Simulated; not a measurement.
# Cl-GeGe-Cl chair monolayer in a perpendicular field

What dipole does a perpendicular field induce in the Cl-GeGe-Cl chair monolayer, and does the gap follow? A positive field points along +c.

Calculated with an electronic-structure code; plane-wave DFT, PBE-D3(BJ), built-in PAW (set soft_1); PAW set soft_1, in the first sound run; inputs show where later runs differ.

## Step 1: Starting point

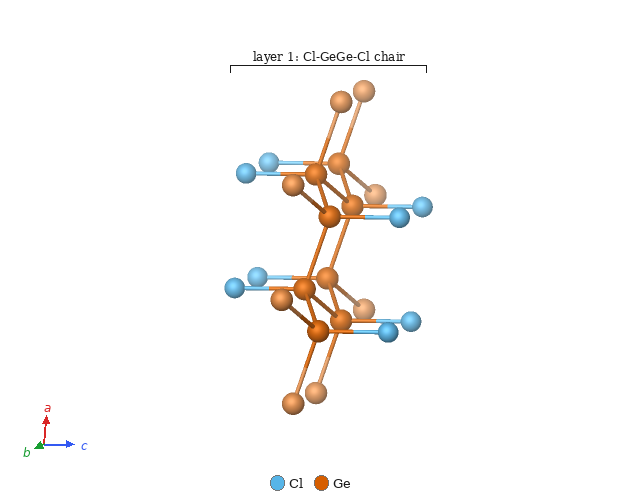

Start, viewed from the side, with the c axis across the page; chlorine blue, germanium orange. 2×2×1 cells are drawn. Some periodic images of atoms are drawn too.

The cell holds 4 atoms: 2 Cl and 2 Ge. Its edges and angles: a = 3.960 Å, b = 3.960 Å, c = 41.440 Å, α = 90.0°, β = 90.0°, γ = 120.0°. Vacuum lies along c.

## Step 2: Relaxing the slab

The starting cell is a guess, so the in-plane lattice and the atoms are relaxed first, with the slab cut off from its images along the normal.

input.yaml reads:

```yaml
crystal:
  lattice:
    - [3.96, 0.0, 0.0]
    - [-1.98, 3.429460599, 0.0]
    - [0.0, 0.0, 41.4399999986]
  atoms:
    - { symbol: Cl, position: [0.6666666667, 0.3333333333, 0.4367760618] }
    - { symbol: Ge, position: [0.6666666667, 0.3333333333, 0.4903474903] }
    - { symbol: Ge, position: [0.3333333333, 0.6666666667, 0.5096525097] }
    - { symbol: Cl, position: [0.3333333333, 0.6666666667, 0.5632239382] }
  periodic: [true, true, false]
kpoints:
  mp_grid: { grid: [12, 12, 1] }
hamiltonian:
  xc: pbe
  dispersion: d3bj
  pseudopotentials: { kind: paw, paw: { folder: soft_1 } }
scf:
  occupations: { method: fermi_dirac, width: 0.05 }
  convergence: { dr2_threshold: 1.0e-09 }
relax:
  f_tol: 0.004
  max_steps: 90
  cell: {}
output:
  write_potential: true
  write_density: true
  volumetric_format: npy
```

Run with:

```
$ dft run input.yaml --threads 4 --pin off --max-ram 6144MiB --backend cpu --events-out ev --progress --plain --runs-dir out
```

Numbers of over 12 decimals in the logs are rounded to 6 here.

Output:

```text
Warning: relax.cell: scf.convergence.dr2_threshold = 1e-9 eV is looser than the 1.72222566717e-10 eV advised for a relaxation that steers and ends on the stress (1e-10 eV for each atom of the cell: 4, times the square of relax.cell.stress_2d_tol = 0.05 N/m over 15.2 Å (the atoms' height at the walk's start and 5 Å past either face), 3.281e-2 GPa, over a crystal's default 0.05). What an SCF threshold leaves in a stress goes as its square root, and in the free energy as the threshold itself, and one threshold admits the most on a small cell: [figures from the program's tests cut] Set scf.convergence.dr2_threshold to 1.72222566717e-10 eV or tighter. [rest of the remark cut]
Engine: dft, aarch64-unknown-linux-gnu
Pseudopotentials: kind: paw
Pseudopotential: Cl, paw, valence charge 7, recommended cutoff 420 eV (normal), soft_1/Cl.paw
Pseudopotential: Ge, paw, valence charge 14, recommended cutoff 420 eV (normal), soft_1/Ge.paw
Functional definition: PBE
  parameter kappa = 0.804
  parameter beta = 0.066725
  exchange = pbe_x(kappa = kappa, mu = beta*pi^2/3)
  correlation = pbe_c(beta = beta)
Crystal: 4 atoms, lattice volume = 562.783 Å³
Basis set: ecut = 420 eV, 11119 PW (Γ), exchange–correlation on 54×54×576 points (8 copies of the dense FFT grid, shifted against one another)
Bands: 26, of which v1, the nominal top of the filled ones, is band 21 counted from 1 (20 counted from 0)
Symmetry: 12 space group operations
Space group: P-3m1 (ITA 164), of the structure as read, at distance tolerance 8.3e-5 Å
k-points: 19 of 144
Non-local potential: Cl, projectors of the file, l = 0: 2, l = 1: 2, l = 2: 1
Non-local potential: Ge, projectors of the file, l = 0: 2, l = 1: 2, l = 2: 3, l = 3: 1
PAW form: soft (Blöchl's): semilocal exchange-correlation on the pseudo side does not see the compensation charge
PAW one-centre angular grid: Cl, 110 points (default); XC on 64 Gauss nodes
PAW one-centre angular grid: Ge, 590 points (default); XC on 64 Gauss nodes
Initial density: superposition of atomic densities (neutral atoms: chi_scale 0, normalization atom)
Initial wavefunctions: pseudopotential atomic-orbital guess
Functional: x = pbe(κ = 0.804, μ = 0.219515), c = pbe(β = 0.066725)
SCF iter   1: F=—  HF=-10751.927294 eV  |F-HF|=—  |Δ(HF+E_count)|=         —  Δρ=1.53e-2  dr2=1.42e0  ethr=3.10e-3  ⟨swp⟩=13.1  Hψ=3489  notcnv=0
preconditioner: auto → Resta (q_TF=auto, 1.770 Å⁻¹)  ε∞=1.5  [insulator: Δε(μ)=0.892 eV  Ē_g=10.738 eV  σ=0.050 eV  W_gap=1.00  n_scr=22 (ndim 8)  ℏωp=7.3 eV  f_vac=0.791  D(μ)=0.00/eV (n_scr^D=0)  ε∞_Penn≈1.5  vacuum switching on, ρ_ref=8.4e-3 e/Å³]
SCF iter   2: F=—  HF=-10751.677460 eV  |F-HF|=—  |Δ(HF+E_count)|=   2.50e-1  Δρ=7.87e-3  dr2=3.41e-1  ethr=3.10e-3  ⟨swp⟩=3.9  Hψ=970  notcnv=0  defer=8
SCF iter   3: F=—  HF=-10751.651244 eV  |F-HF|=—  |Δ(HF+E_count)|=   2.62e-2  Δρ=3.61e-3  dr2=9.85e-2  ethr=8.12e-4  ⟨swp⟩=4.4  Hψ=1169  notcnv=0  defer=9
SCF iter   4: F=—  HF=-10751.640874 eV  |F-HF|=—  |Δ(HF+E_count)|=   1.04e-2  Δρ=6.85e-4  dr2=1.68e-3  ethr=2.35e-4  ⟨swp⟩=4.1  Hψ=941  notcnv=0  defer=9
SCF iter   5: F=—  HF=-10751.641928 eV  |F-HF|=—  |Δ(HF+E_count)|=   1.05e-3  Δρ=1.65e-4  dr2=1.12e-4  ethr=4.01e-6  ⟨swp⟩=3.2  Hψ=1010  notcnv=0  defer=9
SCF iter   6: F=—  HF=-10751.642002 eV  |F-HF|=—  |Δ(HF+E_count)|=   7.34e-5  Δρ=5.33e-5  dr2=2.86e-5  ethr=2.67e-7  ⟨swp⟩=3.0  Hψ=1009  notcnv=0  defer=9
SCF iter   7: F=—  HF=-10751.641972 eV  |F-HF|=—  |Δ(HF+E_count)|=   2.96e-5  Δρ=1.35e-5  dr2=1.53e-6  ethr=6.80e-8  ⟨swp⟩=2.8  Hψ=938  notcnv=0  defer=9
SCF iter   8: F=—  HF=-10751.642047 eV  |F-HF|=—  |Δ(HF+E_count)|=   7.46e-5  Δρ=6.99e-6  dr2=4.91e-7  ethr=3.65e-9  ⟨swp⟩=3.1  Hψ=1083  notcnv=0  defer=9
SCF iter   9: F=—  HF=-10751.642047 eV  |F-HF|=—  |Δ(HF+E_count)|=   9.58e-8  Δρ=1.64e-6  dr2=2.69e-8  ethr=1.17e-9  ⟨swp⟩=3.9  Hψ=1105  notcnv=0  defer=9
SCF iter  10: F=—  HF=-10751.642047 eV  |F-HF|=—  |Δ(HF+E_count)|=   2.22e-9  Δρ=4.47e-7  dr2=1.48e-9  ethr=6.40e-11  ⟨swp⟩=3.5  Hψ=1075  notcnv=0  defer=9
SCF iter  11: F=-10751.642047 eV  HF=-10751.642047 eV  |F-HF|=2.18e-11  |Δ(HF+E_count)|=  1.55e-10  Δρ=5.95e-8  dr2=2.09e-11  ethr=2.38e-12  ⟨swp⟩=10.7  Hψ=3480  notcnv=0
SCF 1 converged in 11 iterations: F = -10751.642047 eV  dr2 = 2.09e-11
  greatest PAW one-centre occupation: 0.998 electrons in one spin orbital (limit 2), on the Ge atom at site 2 (counted from 0), in its partial waves of l = 2
relax step   1: F+E_penalty+E_count = -10751.64204681 eV  Δ(F+E_penalty+E_count) = +0.000e0 eV  max|allowed force component| = 7.345e-1 eV/Å  Δτ_max = 0.0000 Å  P = +2.683 N/m  Ω = 562.783 Å³  fix = [c, alpha, beta]  reactions: c +0.000 N/m  (11 SCF iters, accepted)
Crystal: 4 atoms, lattice volume = 594.598 Å³
Basis set: ecut = 420 eV, 11587 PW (Γ), exchange–correlation on 54×54×576 points (8 copies of the dense FFT grid, shifted against one another)
Initial density: handed on by an earlier stage of this run
Initial wavefunctions: those handed on with the density
iter 1 solved again at ethr=1.53e-4 eV; its pass at ethr=3.10e-3 eV (dr2=6.41e-2 eV) is discarded
SCF iter   1: F=—  HF=-10751.771921 eV  |F-HF|=—  |Δ(HF+E_count)|=         —  Δρ=4.31e-3  dr2=6.56e-2  ethr=1.53e-4  ⟨swp⟩=2.7  Hψ=3752  notcnv=0
preconditioner: auto → Resta (q_TF=auto, 1.754 Å⁻¹)  ε∞=1.5  [insulator: Δε(μ)=0.410 eV  Ē_g=10.458 eV  σ=0.050 eV  W_gap=0.96  n_scr=22 (ndim 8)  ℏωp=7.1 eV  f_vac=0.802  D(μ)=0.01/eV (n_scr^D=0)  ε∞_Penn≈1.5  vacuum switching on, ρ_ref=7.9e-3 e/Å³]
SCF iter   2: F=—  HF=-10751.756266 eV  |F-HF|=—  |Δ(HF+E_count)|=   1.57e-2  Δρ=1.93e-3  dr2=9.45e-3  ethr=1.53e-4  ⟨swp⟩=3.1  Hψ=809  notcnv=0
SCF iter   3: F=—  HF=-10751.756127 eV  |F-HF|=—  |Δ(HF+E_count)|=   1.38e-4  Δρ=5.31e-4  dr2=9.57e-4  ethr=2.25e-5  ⟨swp⟩=2.4  Hψ=757  notcnv=0
SCF iter   4: F=—  HF=-10751.756263 eV  |F-HF|=—  |Δ(HF+E_count)|=   1.36e-4  Δρ=1.48e-4  dr2=3.11e-4  ethr=2.28e-6  ⟨swp⟩=3.4  Hψ=1060  notcnv=0
SCF iter   5: F=—  HF=-10751.756193 eV  |F-HF|=—  |Δ(HF+E_count)|=   6.99e-5  Δρ=5.10e-5  dr2=1.19e-5  ethr=7.40e-7  ⟨swp⟩=3.2  Hψ=866  notcnv=0
SCF iter   6: F=—  HF=-10751.756150 eV  |F-HF|=—  |Δ(HF+E_count)|=   4.34e-5  Δρ=9.73e-6  dr2=2.84e-7  ethr=2.83e-8  ⟨swp⟩=2.6  Hψ=750  notcnv=0
SCF iter   7: F=—  HF=-10751.756225 eV  |F-HF|=—  |Δ(HF+E_count)|=   7.54e-5  Δρ=2.52e-6  dr2=2.51e-8  ethr=6.77e-10  ⟨swp⟩=2.9  Hψ=996  notcnv=0
SCF iter   8: F=—  HF=-10751.756225 eV  |F-HF|=—  |Δ(HF+E_count)|=   3.22e-9  Δρ=6.41e-7  dr2=2.27e-9  ethr=5.99e-11  ⟨swp⟩=2.9  Hψ=979  notcnv=0
[...]
SCF iter   3: F=—  HF=-10751.786981 eV  |F-HF|=—  |Δ(HF+E_count)|=   1.58e-3  Δρ=4.00e-4  dr2=3.19e-3  ethr=1.95e-5  ⟨swp⟩=3.0  Hψ=956  notcnv=0
SCF iter   4: F=—  HF=-10751.786286 eV  |F-HF|=—  |Δ(HF+E_count)|=   6.95e-4  Δρ=1.37e-4  dr2=2.40e-4  ethr=7.59e-6  ⟨swp⟩=2.5  Hψ=653  notcnv=0
SCF iter   5: F=—  HF=-10751.786196 eV  |F-HF|=—  |Δ(HF+E_count)|=   8.94e-5  Δρ=3.74e-5  dr2=1.88e-5  ethr=5.72e-7  ⟨swp⟩=3.4  Hψ=880  notcnv=0
SCF iter   6: F=—  HF=-10751.786101 eV  |F-HF|=—  |Δ(HF+E_count)|=   9.57e-5  Δρ=6.39e-6  dr2=2.56e-7  ethr=4.48e-8  ⟨swp⟩=3.5  Hψ=939  notcnv=0
SCF iter   7: F=—  HF=-10751.786172 eV  |F-HF|=—  |Δ(HF+E_count)|=   7.12e-5  Δρ=7.55e-7  dr2=2.74e-9  ethr=6.11e-10  ⟨swp⟩=3.3  Hψ=1018  notcnv=0
SCF iter   8: F=-10751.786172 eV  HF=-10751.786172 eV  |F-HF|=9.90e-10  |Δ(HF+E_count)|=   1.43e-8  Δρ=1.50e-7  dr2=9.29e-11  ethr=2.38e-12  ⟨swp⟩=11.7  Hψ=3960  notcnv=0
SCF 3 converged in 8 iterations: F = -10751.786172 eV  dr2 = 9.29e-11
relax step   3: F+E_penalty+E_count = -10751.78617179 eV  Δ(F+E_penalty+E_count) = -2.995e-2 eV  max|allowed force component| = 2.437e-1 eV/Å  Δτ_max = 0.0413 Å  P = -0.193 N/m  Ω = 619.048 Å³  energy of the carried Pulay correction = -1.221e-3 eV  fix = [c, alpha, beta]  reactions: c -0.000 N/m  (8 SCF iters, accepted)
[...]
relax step   4: F+E_penalty+E_count = -10751.78968953 eV  Δ(F+E_penalty+E_count) = -3.518e-3 eV  max|allowed force component| = 5.250e-2 eV/Å  Δτ_max = 0.0136 Å  P = +0.010 N/m  Ω = 616.738 Å³  energy of the carried Pulay correction = -1.173e-3 eV  fix = [c, alpha, beta]  reactions: c +0.000 N/m  (7 SCF iters, accepted)
[...]
relax step   5: F+E_penalty+E_count = -10751.78982845 eV  Δ(F+E_penalty+E_count) = -1.389e-4 eV  max|allowed force component| = 3.372e-4 eV/Å  Δτ_max = 0.0030 Å  P = +0.006 N/m  Ω = 617.492 Å³  energy of the carried Pulay correction = -1.188e-3 eV  fix = [c, alpha, beta]  reactions: c +0.000 N/m  (6 SCF iters, accepted)
Basis set: ecut = 420 eV, 11893 PW (Γ), exchange–correlation on 60×60×576 points (8 copies of the dense FFT grid, shifted against one another)
Initial wavefunctions: pseudopotential atomic-orbital guess (no wavefunctions were taken with the density)
iter 1 solved again at ethr=2.20e-6 eV; its pass at ethr=3.10e-3 eV (dr2=9.23e-4 eV) is discarded
SCF iter   1: F=—  HF=-10751.789839 eV  |F-HF|=—  |Δ(HF+E_count)|=         —  Δρ=8.28e-5  dr2=1.79e-6  ethr=2.20e-6  ⟨swp⟩=4.5  Hψ=5077  notcnv=0
eigensolver tolerance schedule: the retry pair's looser diagonalisation over-reported the residual by 515.82 of it (diagonalisation noise at 0.58 of the residual, at the tolerance the schedule requests for it); recorded, not acted on — ethr = c·dr2/N_el stays at c = 1.0e-1
preconditioner: auto → LDOS  [insulator: Δε(μ)=0.164 eV  Ē_g=10.256 eV  σ=0.050 eV  W_gap=0.64  n_scr=22 (ndim 8)  ℏωp=7.0 eV  f_vac=0.800  D(μ)=0.12/eV (n_scr^D=2)  ε∞_Penn≈1.5  β→1.0]
SCF iter   2: F=—  HF=-10751.791587 eV  |F-HF|=—  |Δ(HF+E_count)|=   1.75e-3  Δρ=8.97e-6  dr2=4.31e-7  ethr=4.25e-9  ⟨swp⟩=4.4  Hψ=1427  notcnv=0
SCF iter   3: F=—  HF=-10751.791580 eV  |F-HF|=—  |Δ(HF+E_count)|=   6.77e-6  Δρ=5.30e-6  dr2=3.80e-7  ethr=1.03e-9  ⟨swp⟩=3.1  Hψ=978  notcnv=0
SCF iter   4: F=—  HF=-10751.791586 eV  |F-HF|=—  |Δ(HF+E_count)|=   5.47e-6  Δρ=1.52e-6  dr2=7.40e-9  ethr=9.04e-10  ⟨swp⟩=2.5  Hψ=910  notcnv=0
SCF iter   5: F=—  HF=-10751.791586 eV  |F-HF|=—  |Δ(HF+E_count)|=   9.17e-7  Δρ=4.34e-7  dr2=2.50e-9  ethr=1.76e-11  ⟨swp⟩=3.1  Hψ=1066  notcnv=0
SCF iter   6: F=-10751.791587 eV  HF=-10751.791586 eV  |F-HF|=2.21e-8  |Δ(HF+E_count)|=   3.22e-8  Δρ=7.90e-8  dr2=5.35e-11  ethr=2.38e-12  ⟨swp⟩=16.4  Hψ=4052  notcnv=0
SCF 6 converged in 6 iterations: F = -10751.791587 eV  dr2 = 5.35e-11
relax step   6: F+E_penalty+E_count = -10751.79158652 eV  Δ(F+E_penalty+E_count) = -1.758e-3 eV  max|allowed force component| = 1.662e-3 eV/Å  Δτ_max = 0.0000 Å  P = +0.021 N/m  Ω = 617.492 Å³  fix = [c, alpha, beta]  reactions: c +0.000 N/m  stress off target by 2.11e-2 N/m on what of the cell is left free  SCF on the basis re-selected at this cell (its energy is not comparable with the rows above)  (6 SCF iters)
basis re-selected at this cell: Δ(F+E_penalty+E_count) = -1.758e-3 eV, ΔP = +0.015 N/m vs the last step (what re-selecting the basis moved, of the pressure what is left beyond the Pulay correction that the steps carried, after the strain that the cell walked since its last selection, with what the two solves' SCF thresholds leave and, on support functions, any second-order correction that the steps lacked; it is no measure of the basis error at this ecutwfc). The dense FFT grid was sized anew with the basis: this SCF ran on 30×30×288 points, the steps before it on 27×27×288, so part of this shift can come from that change (see relax.cell in the input reference). [rest of the remark cut]
WARN: The output density's exchange-correlation potential varies sharply where the density is thin. Do not read a vacuum level from v_tot or v_xc, or from such a field of the output density. On a cell that repeats whose density bears no net charge and no dipole along the vacuum's axis use v_es (v_loc + v_h of the components); under efield.dipole_correction with no amplitude use v_es + v_field, which holds any externa [...]
SCF converged after 6 iterations
Free energy (F): -10751.791587 eV
Harris-Foulkes:  -10751.791586 eV  (|F-HF|=2.21e-8)
Internal energy: -10751.790450 eV  (E = F + TS)
E sigma→0 (E₀):  -10751.791018 eV
Entropy (-TS):   -0.001136 eV (-0.284 meV/atom)
Fermi energy:    -6.059521 eV
--- Per-component energies (eV) ---
  E_band       = -880.763607
  E_kinetic    = 488.402070
  E_local      = -97565.679843  (includes V_loc(G=0)·N_el)
  E_nonlocal   = 498.026852
  E_hartree    = 48323.762420
  E_xc         = -356.590662
  E_vxc        = -360.806300  (∫ρ·V_xc dr)
  E_paw        = -5344.671186  (= ΣΔE_a)
  E_vpaw       = -588.232633  (= ΣTr[D̂ρ^β])
  E_aug_tail   = 0.000237  (compensation charges beyond the density's cutoff)
  E_ewald      = 43205.565574
  E_disp       = -0.605914  (pairwise vdW)
  E_smearing   = -0.001136  (= −TS)
  E_closure    = 0.000000  (closes the sum)
  Σ components = -10751.791587   (vs F -10751.791587, Δ=0.00e0)
--- Forces (eV/Å), atoms counted from 1 ---
  atom   1  Cl    -0.00000000    -0.00000000     0.00166184
  atom   2  Ge    -0.00000000    -0.00000000    -0.00071591
  atom   3  Ge    -0.00000000     0.00000000     0.00071591
  atom   4  Cl     0.00000000     0.00000000    -0.00166184
  max |Σ_I F_I| component: 3.70e-17 eV/Å
--- 2D stress c σ (N/m, compression-positive) ---
        0.021133       0.000000       0.000000
        0.000000       0.021133      -0.000000
        0.000000      -0.000000       0.000000
  P = ½ c Tr σ = 0.0211 N/m
--- Band table (eV; the first three rows and the last of 19) ---
  k-point 0: bands = [... 17 lower, -8.3269, -8.3269, -6.1733, -6.1733, -6.0089, -4.1211, -2.4022, -2.4022, ... 1 higher]
  k-point 1: bands = [... 17 lower, -8.3794, -8.3365, -7.0254, -6.2759, -5.0644, -4.0539, -2.4492, -2.1512, ... 1 higher]
  k-point 2: bands = [... 17 lower, -8.5143, -8.3653, -7.6816, -6.5056, -4.3935, -3.8763, -2.1984, -1.5003, ... 1 higher]
  k-point 18: bands = [... 17 lower, -8.9478, -8.5866, -8.5866, -7.8757, -2.4418, -2.4418, -0.5477, -0.4787, ... 1 higher]
  the weakly bound empty levels are not read free of the cell's end (no_gap_told)
--- Relaxed structure (5 steps of the walk, 5 accepted, 1 SCFs on fresh bases) ---
  F+E_penalty+E_count = -10751.79158652 eV   max|allowed force component| = 1.662e-3 eV/Å   (the final SCF, on the basis selected at the relaxed cell)
  cell:  # Å, volume = 617.4923 Å³
    - [4.148018, 0.0, 0]
    - [-2.074009, 3.592289, 0]
    - [0, 0, 41.4399999986]
  atoms:
    - { symbol: Cl, position: [0.666667, 0.333333, 0.439054] }
    - { symbol: Ge, position: [0.666667, 0.333333, 0.491645] }
    - { symbol: Ge, position: [0.333333, 0.666667, 0.508355] }
    - { symbol: Cl, position: [0.333333, 0.666667, 0.560946] }
```

The job ended after 22 s (4 threads of Arm Neoverse V2, shared host; peak memory 1 GiB; 83 s of CPU time).

Relaxation path:

| step | energy less that of the first step (eV) | largest force component (eV/Å) | volume (Å³) |
| --- | --- | --- | --- |
| 1 | 0.0000 | 0.7345 | 562.78 |
| 2 | -0.1142 | 0.3603 | 594.60 |
| 3 | -0.1441 | 0.2437 | 619.05 |
| 4 | -0.1476 | 0.0525 | 616.74 |
| 5 | -0.1478 | 0.0003 | 617.49 |
| 6* | -0.1495 | 0.0017 | 617.49 |

Relaxation steps marked * repeat the geometry before them on a plane-wave basis chosen anew for their cell, so energy and pressure can jump there.

Forces are held to the 12 operations that the run works with; a distortion that breaks them can't arise in this run.

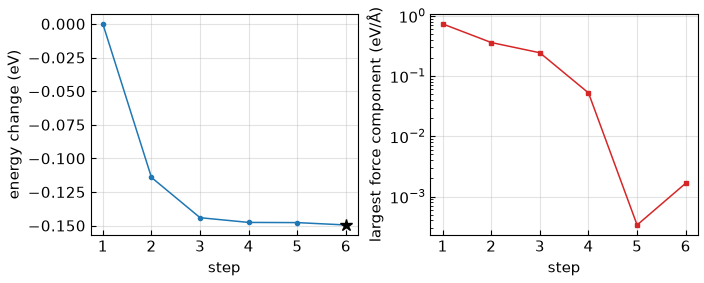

Energy and largest force along the relaxation. Stars mark steps on a basis chosen anew.

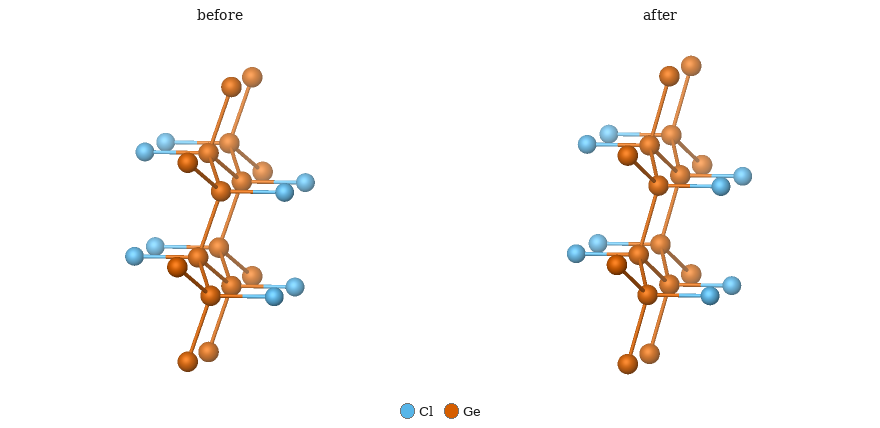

Before and after, at one scale.

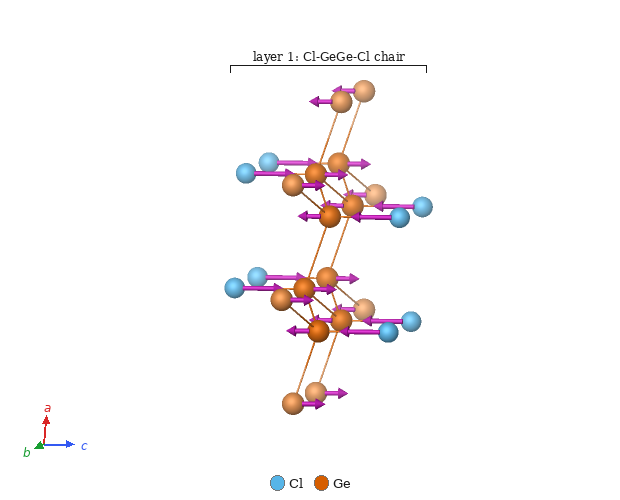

Displacements in the relaxation, exaggerated, measured against the changing cell; the longest in the cell stands for 0.09 Å. 2×2×1 cells are drawn. Some periodic images of atoms are drawn too.

| cell as run | before | after | change |
| --- | --- | --- | --- |
| a (Å) | 3.960 | 4.148 | +4.7 % |
| b (Å) | 3.960 | 4.148 | +4.7 % |

The atoms that moved most (Å, along periodic axes as changes of fractional coordinates times the final cell, across vacuum about the mean position):

| atom | dx | dy | dz | length |
| --- | --- | --- | --- | --- |
| Cl1 | 0.000 | 0.000 | 0.094 | 0.094 |
| Cl4 | 0.000 | 0.000 | -0.094 | 0.094 |
| Ge3 | 0.000 | 0.000 | -0.054 | 0.054 |
| Ge2 | 0.000 | 0.000 | 0.054 | 0.054 |

Final coordinates:

```cif
data_structure
_symmetry_space_group_name_H-M 'P 1'
_symmetry_Int_Tables_number 1
_cell_length_a 4.1480
_cell_length_b 4.1480
_cell_length_c 41.4400
_cell_angle_alpha 90.000
_cell_angle_beta 90.000
_cell_angle_gamma 120.000
_cell_volume 617.49
loop_
_atom_site_label
_atom_site_type_symbol
_atom_site_fract_x
_atom_site_fract_y
_atom_site_fract_z
_atom_site_occupancy
Cl1 Cl 0.66667 0.33333 0.43905 1
Ge2 Ge 0.66667 0.33333 0.49165 1
Ge3 Ge 0.33333 0.66667 0.50835 1
Cl4 Cl 0.33333 0.66667 0.56095 1
```

This step gave:

| Property | Result |
| --- | --- |
| energy at zero smearing | -10751.7910 eV |

The lattice constant a goes from 3.960 to 4.148 Å.

(Continued in part 2 of 4.)

[Logs are printed without paths, hosts, clocks, repeated set-up lines and the standing remarks that a program may print on its own settings, such as how far it seeks lower states.]

[Hosts, paths, dates, database ids (printed as entryN), source tags and the programs' standing remarks are cut or masked in the printed files.]

[Maps of the electrostatic potential energy from the program leave out the sawtooth potential of an applied field or a dipole correction, so their vacuum need not be flat; planar profiles and work functions include it.]
